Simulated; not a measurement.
# GeN: which structure is lowest

2 trial structures of GeN are relaxed, then compared.

Computed with an electronic-structure code (DFT PBE, scalar-relativistic, plane waves, PAW, unless a step's input says otherwise).

## Step 1: The starting structure

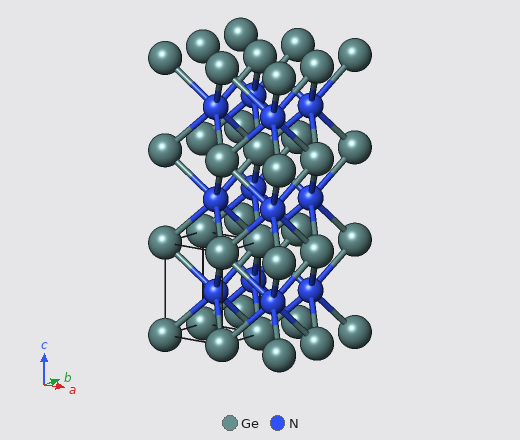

Start, viewed slightly off an axis; germanium teal, nitrogen blue. 2×2×3 cells are drawn. Atoms on the faces are drawn again on the opposite ones.

As a file:

```xyz
2
Lattice="2.9818 0.0000 0.0000 -1.4909 2.5823 0.0000 0.0000 0.0000 2.9083" Properties=species:S:1:pos:R:3 pbc="T T T"
Ge    0.0000    0.0000    0.0000
N     1.4909    0.8608    1.4541
```

This is candidate A: tungsten carbide type (P-6m2, No. 187).

## Step 2: Probe: one point at the start (candidate A)

The input, input.yaml:

```yaml
crystal:
  lattice:
    - [2.9818013882, 0.0, 0.0]
    - [-1.4909006941, 2.5823157512, 0.0]
    - [0.0, 0.0, 2.9082957941]
  atoms:
    - { symbol: Ge, position: [0.0, 0.0, 0.0] }
    - { symbol: "N", position: [0.6666666667, 0.3333333333, 0.5] }
basis:
  ecutwfc: 420
kpoints:
  mp_grid: { grid: [6, 6, 6] }
hamiltonian:
  xc: pbe
scf:
  occupations: { method: gaussian, width: 0.1 }
  lower_state_search: "off"
output:
  forces: true
  stress: true
  eigenvalues: true
```

Started as:

```
> dft run input.yaml --threads 1 --pin off --max-ram 2560MiB --backend cpu --events-out ev --progress --plain --runs-dir out
```

Log, shortened:

```text
[...]
SCF converged after 6 iterations
Free energy (F): -4677.208731 eV
[...]
E sigma→0 (E₀):  -4677.206316 eV
Entropy (-TS):   -0.004831 eV (-2.415 meV/atom)
Fermi energy:    13.270929 eV
[...]
--- Forces (eV/Å), atoms counted from 1 ---
  atom   1  Ge     0.00000000    -0.00000000     0.00000000
  atom   2  N      0.00000000     0.00000000     0.00000000
[...]
--- Stress (GPa, compression-positive) ---
        4.555178      -0.000000       0.000000
       -0.000000       4.555178       0.000000
        0.000000       0.000000     -10.446740
  P = ⅓ Tr σ = -0.4455 GPa (-4.455 kbar)
--- Band table (eV; the first three rows and the last of 28) ---
  k-point 0: bands = ["-12.4335", "-12.3866", "-12.3866", "-12.2875", "-12.2875", "-5.1822", "8.8421", "9.3470", "11.0841", "11.0841", "19.9384", "19.9384", "20.8151", "23.3265"]
[...]
```

Run time: 1 s. Hardware: 1 thread of Arm Neoverse V1, shared host; peak memory 0.26 GiB.

From the probe: pressure -0.4 GPa, largest force 0.00 eV/Å, gap on this mesh none (metal). By this gap the next run takes a mesh of 24×24×20.

## Step 3: Full relaxation (candidate A)

input.yaml, as its differences from that of step 2:

```diff
@@ -11,3 +11,3 @@
 kpoints:
-  mp_grid: { grid: [6, 6, 6] }
+  mp_grid: { grid: [24, 24, 20] }
 hamiltonian:
@@ -16,3 +16,2 @@
   occupations: { method: gaussian, width: 0.1 }
-  lower_state_search: "off"
 output:
@@ -21 +20,6 @@
   eigenvalues: true
+relax:
+  adjacent_minimum: "off"
+  f_tol: 0.01
+  max_steps: 80
+  cell: { stress_tol: 0.05 }
```

Started as:

```
> dft run input.yaml --threads 1 --pin off --max-ram 2560MiB --backend cpu --events-out ev --progress --plain --runs-dir out
```

Log:

```text
Warning: RAYON_NUM_THREADS=1 ignored (pool sized by the plan → 1); use --threads N
Engine: dft, aarch64-unknown-linux-gnu
Pseudopotentials: kind: paw
Pseudopotential: Ge, paw, valence charge 14, recommended cutoff 420 eV (normal), Ge.paw
Pseudopotential: N, paw, valence charge 5, recommended cutoff 420 eV (normal), N.paw
Functional definition: PBE
  parameter kappa = 0.804
  parameter beta = 0.06672455060314922
  exchange = pbe_x(kappa = kappa, mu = beta*pi^2/3)
  correlation = pbe_c(beta = beta)
Crystal: 2 atoms, lattice volume = 22.394 Å³
Basis set: ecut = 420 eV, 405 PW (Γ), exchange–correlation on 40×40×40 points (8 copies of the dense FFT grid, shifted against one another)
Bands: 14, of which v1, the nominal top of the filled ones, is band 10 counted from 1 (9 counted from 0)
Symmetry: 12 space group operations
Space group: P-6m2 (ITA 187), of the structure as read, at distance tolerance 2.8e-5 Å
k-points: 671 of 11520 (time reversal used)
Non-local potential: Ge, projectors of the file, l = 0: 2, l = 1: 2, l = 2: 3, l = 3: 1
Non-local potential: N, projectors of the file, l = 0: 2, l = 1: 2, l = 2: 1
PAW form: soft (Blöchl's): semilocal exchange-correlation on the pseudo side does not see the compensation charge
PAW one-centre angular grid: Ge, 590 points (default); XC on 64 Gauss nodes
PAW one-centre angular grid: N, 110 points (default); XC on 64 Gauss nodes
Initial density: superposition of atomic densities (neutral atoms: chi_scale 0, normalization atom), corrected by the library's trained network
Initial wavefunctions: pseudopotential atomic-orbital guess
Functional: x = pbe(κ = 0.804, μ = 0.2195149727645171), c = pbe(β = 0.06672455060314922)
SCF iter   1: F=—  HF=-4677.176929 eV  |F-HF|=—  |Δ(HF+E_count)|=         —  Δρ=8.32e-3  dr2=1.17e-2  ethr=1.77e-3  ⟨swp⟩=5.0  Hψ=44093  notcnv=0
preconditioner: auto → none  [metal: Δε(μ)=0.006 eV  Ē_g=23.173 eV  σ=0.100 eV  W_gap=0.03  n_scr=8 (ndim 8)  ℏωp=34.2 eV  f_vac=0.000  D(μ)=0.43/eV (n_scr^D=0)  sad-step TF]
SCF iter   2: F=—  HF=-4677.175849 eV  |F-HF|=—  |Δ(HF+E_count)|=   1.08e-3  Δρ=5.36e-3  dr2=5.65e-3  ethr=6.15e-5  ⟨swp⟩=1.0  Hψ=14762  notcnv=0
SCF iter   3: F=—  HF=-4677.174890 eV  |F-HF|=—  |Δ(HF+E_count)|=   9.59e-4  Δρ=5.77e-4  dr2=2.85e-5  ethr=2.98e-5  ⟨swp⟩=2.2  Hψ=11163  notcnv=0
SCF iter   4: F=—  HF=-4677.174863 eV  |F-HF|=—  |Δ(HF+E_count)|=   2.70e-5  Δρ=2.43e-4  dr2=7.20e-6  ethr=1.50e-7  ⟨swp⟩=2.0  Hψ=15496  notcnv=0
SCF iter   5: F=—  HF=-4677.174852 eV  |F-HF|=—  |Δ(HF+E_count)|=   1.08e-5  Δρ=5.06e-5  dr2=2.39e-7  ethr=3.79e-8  ⟨swp⟩=2.0  Hψ=15004  notcnv=0
SCF iter   6: F=-4677.174852 eV  HF=-4677.174852 eV  |F-HF|=2.78e-9  |Δ(HF+E_count)|=   1.92e-7  Δρ=4.59e-6  dr2=1.85e-9  ethr=5.26e-10  ⟨swp⟩=5.8  Hψ=39890  notcnv=0
SCF 1 converged in 6 iterations: F = -4677.174852 eV  dr2 = 1.85e-9
relax step   1: F+E_penalty+E_count = -4677.17485189 eV  Δ(F+E_penalty+E_count) = +0.000e0 eV  max|allowed force component| = 2.220e-16 eV/Å  Δτ_max = 0.0000 Å  P = -0.477 GPa  Ω = 22.394 Å³  (6 SCF iters, dr2 threshold 1.00e-7 eV, accepted)
Crystal: 2 atoms, lattice volume = 22.656 Å³
Basis set: ecut = 420 eV, 429 PW (Γ), exchange–correlation on 40×40×40 points (8 copies of the dense FFT grid, shifted against one another)
Initial density: handed on by an earlier stage of this run
Initial wavefunctions: those handed on with the density
iter 1 solved again at ethr=4.55e-5 eV; its pass at ethr=3.10e-3 eV (dr2=8.64e-3 eV) is discarded
SCF iter   1: F=—  HF=-4677.133451 eV  |F-HF|=—  |Δ(HF+E_count)|=         —  Δρ=1.11e-2  dr2=8.87e-3  ethr=4.55e-5  ⟨swp⟩=1.0  Hψ=60997  notcnv=0
preconditioner: auto → none  [metal: Δε(μ)=0.005 eV  Ē_g=23.134 eV  σ=0.100 eV  W_gap=0.03  n_scr=8 (ndim 8)  ℏωp=34.0 eV  f_vac=0.000  D(μ)=0.64/eV (n_scr^D=0)]
SCF iter   2: F=—  HF=-4677.131239 eV  |F-HF|=—  |Δ(HF+E_count)|=   2.21e-3  Δρ=4.81e-3  dr2=1.41e-3  ethr=4.55e-5  ⟨swp⟩=1.0  Hψ=9394  notcnv=0
SCF iter   3: F=—  HF=-4677.130937 eV  |F-HF|=—  |Δ(HF+E_count)|=   3.01e-4  Δρ=3.67e-4  dr2=8.89e-6  ethr=7.41e-6  ⟨swp⟩=2.2  Hψ=14348  notcnv=0
SCF iter   4: F=—  HF=-4677.130911 eV  |F-HF|=—  |Δ(HF+E_count)|=   2.61e-5  Δρ=1.79e-4  dr2=1.28e-6  ethr=4.68e-8  ⟨swp⟩=2.0  Hψ=15481  notcnv=0
iter 5 did not close the SCF: its close was put off for the readings that it lacked (scf_convergence_deferred on its scf_iter line)
SCF iter   5: F=-4677.130912 eV  HF=-4677.130912 eV  |F-HF|=4.55e-9  |Δ(HF+E_count)|=   8.52e-7  Δρ=1.99e-5  dr2=2.26e-8  ethr=6.73e-9  ⟨swp⟩=2.2  Hψ=12052  notcnv=0
SCF iter   6: F=-4677.130912 eV  HF=-4677.130912 eV  |F-HF|=1.23e-10  |Δ(HF+E_count)|=   1.22e-8  Δρ=1.15e-6  dr2=1.87e-10  ethr=1.19e-10  ⟨swp⟩=1.3  Hψ=27914  notcnv=0
SCF 2 converged in 6 iterations: F = -4677.130912 eV  dr2 = 1.87e-10
relax step   2: F+E_penalty+E_count = -4677.13091224 eV  Δ(F+E_penalty+E_count) = +4.394e-2 eV  max|allowed force component| = 2.776e-16 eV/Å  Δτ_max = 0.0000 Å  P = +2.244 GPa  Ω = 22.656 Å³  energy of the carried Pulay correction = -1.072e-3 eV  (6 SCF iters, dr2 threshold 2.00e-7 eV, rejected (line search))
Crystal: 2 atoms, lattice volume = 22.540 Å³
Basis set: ecut = 420 eV, 417 PW (Γ), exchange–correlation on 40×40×40 points (8 copies of the dense FFT grid, shifted against one another)
iter 1 solved again at ethr=1.79e-5 eV; its pass at ethr=3.10e-3 eV (dr2=3.40e-3 eV) is discarded
SCF iter   1: F=—  HF=-4677.195218 eV  |F-HF|=—  |Δ(HF+E_count)|=         —  Δρ=7.03e-3  dr2=3.48e-3  ethr=1.79e-5  ⟨swp⟩=1.0  Hψ=59786  notcnv=0
preconditioner: auto → none  [metal: Δε(μ)=0.017 eV  Ē_g=23.121 eV  σ=0.100 eV  W_gap=0.10  n_scr=8 (ndim 8)  ℏωp=34.1 eV  f_vac=0.000  D(μ)=0.43/eV (n_scr^D=0)]
SCF iter   2: F=—  HF=-4677.194343 eV  |F-HF|=—  |Δ(HF+E_count)|=   8.74e-4  Δρ=3.07e-3  dr2=5.68e-4  ethr=1.79e-5  ⟨swp⟩=1.0  Hψ=9394  notcnv=0
SCF iter   3: F=—  HF=-4677.194218 eV  |F-HF|=—  |Δ(HF+E_count)|=   1.26e-4  Δρ=2.07e-4  dr2=2.50e-6  ethr=2.99e-6  ⟨swp⟩=2.0  Hψ=12112  notcnv=0
SCF iter   4: F=—  HF=-4677.194197 eV  |F-HF|=—  |Δ(HF+E_count)|=   2.11e-5  Δρ=9.50e-5  dr2=3.98e-7  ethr=1.32e-8  ⟨swp⟩=2.0  Hψ=15539  notcnv=0
SCF iter   5: F=—  HF=-4677.194197 eV  |F-HF|=—  |Δ(HF+E_count)|=   2.87e-7  Δρ=1.71e-5  dr2=1.33e-8  ethr=2.09e-9  ⟨swp⟩=2.7  Hψ=16429  notcnv=0
SCF iter   6: F=—  HF=-4677.194197 eV  |F-HF|=—  |Δ(HF+E_count)|=   1.06e-8  Δρ=1.10e-6  dr2=1.01e-10  ethr=6.98e-11  ⟨swp⟩=3.0  Hψ=16245  notcnv=0
SCF iter   7: F=-4677.194197 eV  HF=-4677.194197 eV  |F-HF|=1.82e-12  |Δ(HF+E_count)|=  1.00e-10  Δρ=1.15e-7  dr2=1.75e-12  ethr=1.00e-12  ⟨swp⟩=5.0  Hψ=34419  notcnv=0
SCF 3 converged in 7 iterations: F = -4677.194197 eV  dr2 = 1.75e-12
relax step   3: F+E_penalty+E_count = -4677.19419686 eV  Δ(F+E_penalty+E_count) = -1.934e-2 eV  max|allowed force component| = 3.701e-16 eV/Å  Δτ_max = 0.0000 Å  P = -0.106 GPa  Ω = 22.540 Å³  energy of the carried Pulay correction = -5.176e-4 eV  (7 SCF iters, accepted)
[... 13 lines left out ...]
relax step   4: F+E_penalty+E_count = -4677.19422253 eV  Δ(F+E_penalty+E_count) = -2.567e-5 eV  max|allowed force component| = 1.850e-16 eV/Å  Δτ_max = 0.0000 Å  P = -0.057 GPa  Ω = 22.531 Å³  energy of the carried Pulay correction = -4.962e-4 eV  (6 SCF iters, dr2 threshold 2.87e-8 eV, accepted)
[... 13 lines left out ...]
relax step   5: F+E_penalty+E_count = -4677.19424727 eV  Δ(F+E_penalty+E_count) = -2.474e-5 eV  max|allowed force component| = 2.220e-16 eV/Å  Δτ_max = 0.0000 Å  P = +0.000 GPa  Ω = 22.522 Å³  energy of the carried Pulay correction = -4.731e-4 eV  (6 SCF iters, dr2 threshold 1.07e-8 eV, accepted)
[... 12 lines left out ...]
relax step   6: F+E_penalty+E_count = -4677.19491706 eV  Δ(F+E_penalty+E_count) = -6.698e-4 eV  max|allowed force component| = 1.480e-16 eV/Å  Δτ_max = 0.0000 Å  P = +0.045 GPa  Ω = 22.522 Å³  stress off target by 8.78e-2 GPa  SCF on the basis re-selected at this cell (its energy is not comparable with the rows above)  (6 SCF iters)
[... 14 lines left out ...]
relax step   7: F+E_penalty+E_count = -4677.19489486 eV  Δ(F+E_penalty+E_count) = +2.219e-5 eV  max|allowed force component| = 1.850e-16 eV/Å  Δτ_max = 0.0000 Å  P = +0.002 GPa  Ω = 22.532 Å³  energy of the carried Pulay correction = -2.543e-5 eV  (6 SCF iters, dr2 threshold 1.93e-8 eV, accepted)
iter 1 solved again at ethr=3.04e-8 eV; its pass at ethr=3.10e-3 eV (dr2=5.78e-6 eV) is discarded
SCF iter   1: F=—  HF=-4677.194904 eV  |F-HF|=—  |Δ(HF+E_count)|=         —  Δρ=2.97e-6  dr2=2.70e-10  ethr=3.04e-8  ⟨swp⟩=3.0  Hψ=69678  notcnv=0
eigensolver tolerance schedule: the retry pair's looser diagonalisation over-reported the residual by 21404.82 of it (diagonalisation noise at 0.27 of the residual, at the tolerance the schedule requests for it); recorded, not acted on — ethr = c·dr2/N_el stays at c = 1.0e-1
SCF iter   2: F=—  HF=-4677.194924 eV  |F-HF|=—  |Δ(HF+E_count)|=   1.93e-5  Δρ=1.54e-6  dr2=9.54e-11  ethr=1.42e-12  ⟨swp⟩=3.4  Hψ=21582  notcnv=0
iter 3 did not close the SCF: its close was put off for the readings that it lacked (scf_convergence_deferred on its scf_iter line)
SCF iter   3: F=-4677.194924 eV  HF=-4677.194924 eV  |F-HF|=5.82e-11  |Δ(HF+E_count)|=  1.26e-10  Δρ=7.31e-7  dr2=1.72e-11  ethr=1.00e-12  ⟨swp⟩=2.0  Hψ=12773  notcnv=0
iter 4 did not close the SCF: its close was put off for the readings that it lacked (scf_convergence_deferred on its scf_iter line)
SCF iter   4: F=-4677.194924 eV  HF=-4677.194924 eV  |F-HF|=1.00e-11  |Δ(HF+E_count)|=  5.28e-11  Δρ=2.93e-7  dr2=2.28e-12  ethr=1.00e-12  ⟨swp⟩=1.0  Hψ=9394  notcnv=0
iter 5 did not close the SCF: its close was put off for the readings that it lacked (scf_convergence_deferred on its scf_iter line)
SCF iter   5: F=-4677.194924 eV  HF=-4677.194924 eV  |F-HF|=1.82e-12  |Δ(HF+E_count)|=  1.09e-11  Δρ=8.49e-8  dr2=2.39e-13  ethr=1.00e-12  ⟨swp⟩=1.0  Hψ=9394  notcnv=0
iter 6 did not close the SCF: its close was put off for the readings that it lacked (scf_convergence_deferred on its scf_iter line)
SCF iter   6: F=-4677.194924 eV  HF=-4677.194924 eV  |F-HF|=9.09e-13  |Δ(HF+E_count)|=  9.09e-13  Δρ=1.32e-8  dr2=7.38e-15  ethr=1.00e-12  ⟨swp⟩=1.0  Hψ=9394  notcnv=0
SCF iter   7: F=-4677.194924 eV  HF=-4677.194924 eV  |F-HF|=9.09e-13  |Δ(HF+E_count)|=  9.09e-13  Δρ=1.52e-9  dr2=1.31e-16  ethr=1.00e-12  ⟨swp⟩=2.0  Hψ=27581  notcnv=0
SCF 8 converged in 7 iterations: F = -4677.194924 eV  dr2 = 1.31e-16
relax step   8: F+E_penalty+E_count = -4677.19492351 eV  Δ(F+E_penalty+E_count) = -2.865e-5 eV  max|allowed force component| = 1.850e-16 eV/Å  Δτ_max = 0.0000 Å  P = +0.002 GPa  Ω = 22.532 Å³  stress off target by 2.98e-3 GPa  SCF on the basis re-selected at this cell (its energy is not comparable with the rows above)  (7 SCF iters)
basis re-selected at this cell: Δ(F+E_penalty+E_count) = -2.865e-5 eV, ΔP = +0.000 GPa vs the last step (what re-selecting the basis moved, of the pressure what is left beyond the Pulay correction that the steps carried, after the strain that the cell walked since its last selection, with what the two solves' SCF thresholds leave and, on support functions, any second-order correction that the steps lacked; it is no measure of the basis error at this ecutwfc). This SCF's stress stands 2.98e-3 GPa from its target on what of the cell is left free (relax.cell.stress_tol is 5.00e-2 GPa) and its largest allowed force component is 1.85e-16 eV/Å (relax.f_tol is 1.00e-2 eV/Å): within both
SCF converged after 7 iterations
Free energy (F): -4677.194924 eV
Harris-Foulkes:  -4677.194924 eV  (|F-HF|=9.09e-13)
Internal energy: -4677.192742 eV  (E = F + TS)
E sigma→0 (E₀):  -4677.193833 eV
Entropy (-TS):   -0.002181 eV (-1.091 meV/atom)
Fermi energy:    12.938422 eV
--- Per-component energies (eV) ---
  E_band       = -73.869584
  E_kinetic    = 238.154578
  E_local      = -2165.519549  (includes V_loc(G=0)·N_el)
  E_nonlocal   = 463.348887
  E_hartree    = 929.095959
  E_xc         = -135.268466
  E_vxc        = -140.505456  (∫ρ·V_xc dr)
  E_paw        = -2144.571117  (= ΣΔE_a)
  E_vpaw       = -327.540541  (= ΣTr[D̂ρ^β])
  E_aug_tail   = 0.000579  (compensation charges beyond the density's cutoff)
  E_ewald      = -1862.433614
  E_smearing   = -0.002181  (= −TS)
  E_closure    = -0.000000  (closes the sum)
  Σ components = -4677.194924   (vs F -4677.194924, Δ=0.00e0)
--- Forces (eV/Å), atoms counted from 1 ---
  atom   1  Ge     0.00000000    -0.00000000     0.00000000
  atom   2  N      0.00000000     0.00000000    -0.00000000
  max |Σ_I F_I| component: 2.22e-16 eV/Å
--- Stress (GPa, compression-positive) ---
        0.001999      -0.000000       0.000000
       -0.000000       0.001999       0.000000
        0.000000       0.000000       0.002983
  P = ⅓ Tr σ = 0.0023 GPa (0.023 kbar)
--- Band table (eV; the first three rows and the last of 671) ---
  k-point 0: bands = ["-12.4949", "-12.4298", "-12.4298", "-12.3391", "-12.3391", "-5.2619", "8.8700", "9.5995", "10.7591", "10.7591", "19.4612", "19.4612", "20.7281", "23.4088"]
  k-point 1: bands = ["-12.4917", "-12.4296", "-12.4296", "-12.3403", "-12.3403", "-5.2248", "8.2332", "10.1600", "10.7785", "10.7785", "19.4909", "19.4909", "20.6702", "23.5382"]
  k-point 2: bands = ["-12.4826", "-12.4289", "-12.4289", "-12.3438", "-12.3438", "-5.1143", "7.2817", "10.8348", "10.8348", "10.8937", "19.5780", "19.5780", "20.4730", "23.9441"]
  k-point 670: bands = ["-12.4667", "-12.4331", "-12.3917", "-12.3787", "-12.3058", "-0.5715", "6.0850", "6.4708", "8.0134", "8.8980", "11.3670", "19.8528", "21.8829", "24.9044"]
--- Relaxed structure (6 steps of the walk, 5 accepted, 2 SCFs on fresh bases) ---
  F+E_penalty+E_count = -4677.19492351 eV   max|allowed force component| = 1.850e-16 eV/Å   (the final SCF, on the basis selected at the relaxed cell)
  cell:  # Å, volume = 22.5315 Å³
    - [3.0172564577418375, 3.5314989091617786e-33, 0.0]
    - [-1.5086282288709187, 2.61302074213708, 0.0]
    - [0.0, 0.0, 2.8578225639647554]
  atoms:
    - { symbol: Ge, position: [-3.700743415524895e-17, -3.7601508639680603e-34, 0.0] }
    - { symbol: N, position: [0.6666666666666666, 0.3333333333333333, 0.5000000000000001] }
```

It took 2.9 min on 1 thread of Arm Neoverse V1, shared host; peak memory 0.55 GiB.

Relaxation path:

```csv
step,E - E(step 1) (eV/cell),largest force component (eV/Å),pressure (GPa),volume (Å³)
1,0.0000,0.0000,-0.48,22.39
2,0.0439,0.0000,2.24,22.66
3,-0.0193,0.0000,-0.11,22.54
4,-0.0194,0.0000,-0.06,22.53
5,-0.0194,0.0000,0.00,22.52
6,-0.0201,0.0000,0.04,22.52
7,-0.0200,0.0000,0.00,22.53
8,-0.0201,0.0000,0.00,22.53
```

Step 1 is the start. Steps 6, 8 each repeat the geometry before them on a plane-wave basis chosen anew, so the energy can jump there without any move. Step 2 was tried and not accepted.

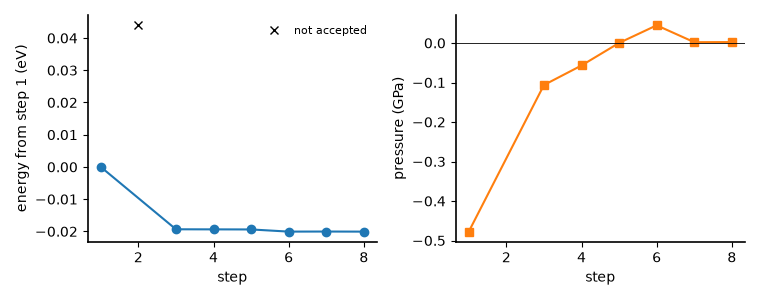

Energy and pressure along the relaxation.

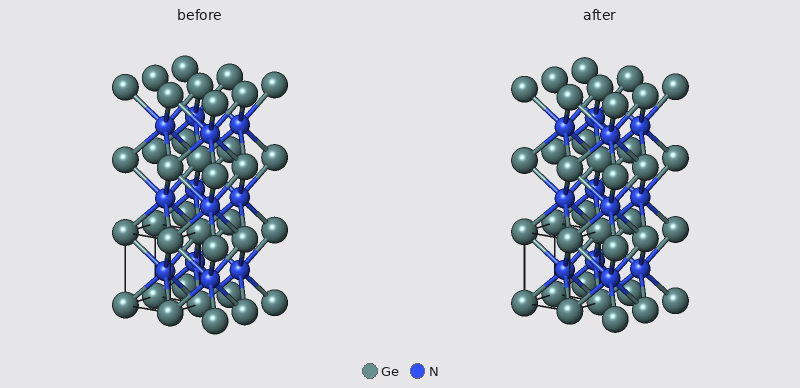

Before and after, at one scale. The change is too small to see at this scale.

|  | before | after | change |
| --- | --- | --- | --- |
| a (Å) | 2.982 | 3.017 | +1.2 % |
| b (Å) | 2.982 | 3.017 | +1.2 % |
| c (Å) | 2.908 | 2.858 | -1.7 % |
| volume (Å³/atom) | 11.20 | 11.27 | +0.6 % |
| shortest distance (Å) | 2.253 | 2.253 | 0.0 % |
| space group (0.01 Å) | P-6m2 | P-6m2 | same |

The run keeps the 12 symmetry operations of the start, so it could not have lowered the symmetry.

## Step 4: Changed: mp_grid.grid [8, 8, 7], chi_scale 0.3

The input, input.yaml:

```yaml
crystal:
  lattice:
    - [3.0172564577, 0.0, 0.0]
    - [-1.5086282289, 2.6130207421, 0.0]
    - [0.0, 0.0, 2.857822564]
  atoms:
    - { symbol: Ge, position: [0.0, 0.0, 0.0] }
    - { symbol: "N", position: [0.6666666667, 0.3333333333, 0.5] }
basis:
  ecutwfc: 420
kpoints:
  mp_grid: { grid: [8, 8, 7] }
hamiltonian:
  xc: pbe
scf:
  occupations: { method: gaussian, width: 0.1 }
  initial_density: { chi_scale: 0.3 }
output:
  forces: true
  eigenvalues: true
  stress: true
```

Started as:

```
> dft run input.yaml --threads 1 --pin off --max-ram 2560MiB --backend cpu --events-out ev --progress --plain --runs-dir out
```

Log, shortened:

```text
Warning: RAYON_NUM_THREADS=1 ignored (pool sized by the plan → 1); use --threads N
[...]
[... 4 set-up lines as earlier in the session ...]
[...]
Crystal: 2 atoms, lattice volume = 22.532 Å³
[...]
  atom   2  N     -0.00000000    -0.00000000     0.00000000
[...]
--- Stress (GPa, compression-positive) ---
       -0.704058       0.000000       0.000000
        0.000000      -0.704058       0.000000
        0.000000       0.000000       0.266625
  P = ⅓ Tr σ = -0.3805 GPa (-3.805 kbar)
--- Band table (eV; the first three rows and the last of 40) ---
  k-point 0: bands = ["-12.4924", "-12.4301", "-12.4301", "-12.3372", "-12.3372", "-5.2612", "8.8701", "9.5994", "10.7598", "10.7598", "19.4614", "19.4614", "20.7309", "23.4104"]
[...]
```

Wall time 1.6 s (1 thread of Arm Neoverse V1, shared host); peak memory 0.25 GiB.

| run | ending | energy change | pressure (GPa) | gap (eV) | force (eV/Å) | cycles | time |
| --- | --- | --- | --- | --- | --- | --- | --- |
| step 3 | converged | 0 | 0.0 | 0.00 | 0.00 | - | 2.9 min |
| variant | converged | -12.0 meV/atom | -0.4 | 0.00 | 0.00 | 7 | 1.6 s |

Changing the k-point mesh and start moves the energy by -12.0 meV/atom, and the pressure goes from 0.0 to -0.4 GPa. Sampling errors of the energy have no fixed sign. Of the settings changed, the mesh is the one that moves energies this far. The variant is not converged in its settings.

## Step 5: Candidate B: nickel arsenide type (P6_3/mmc, No. 194)

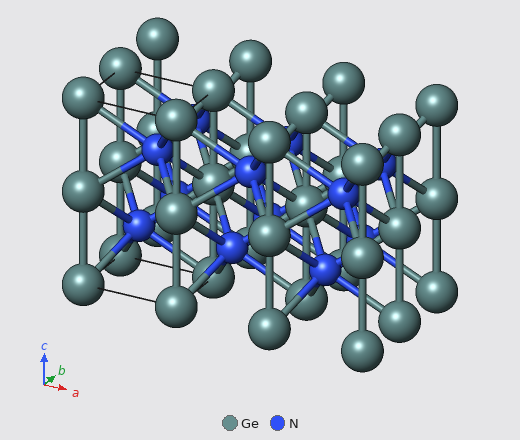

The start of candidate B, seen slightly off an axis (germanium teal, nitrogen blue); 3×2×1 cells, with atoms on the faces drawn twice.

```xyz
4
Lattice="3.3308 0.0000 0.0000 -1.6654 2.8846 0.0000 0.0000 0.0000 4.7583" Properties=species:S:1:pos:R:3 pbc="T T T"
Ge    0.0000    0.0000    0.0000
Ge    0.0000    0.0000    2.3792
N     0.0000    1.9230    1.1896
N     1.6654    0.9615    3.5687
```

(Continued in part 2 of 3.)
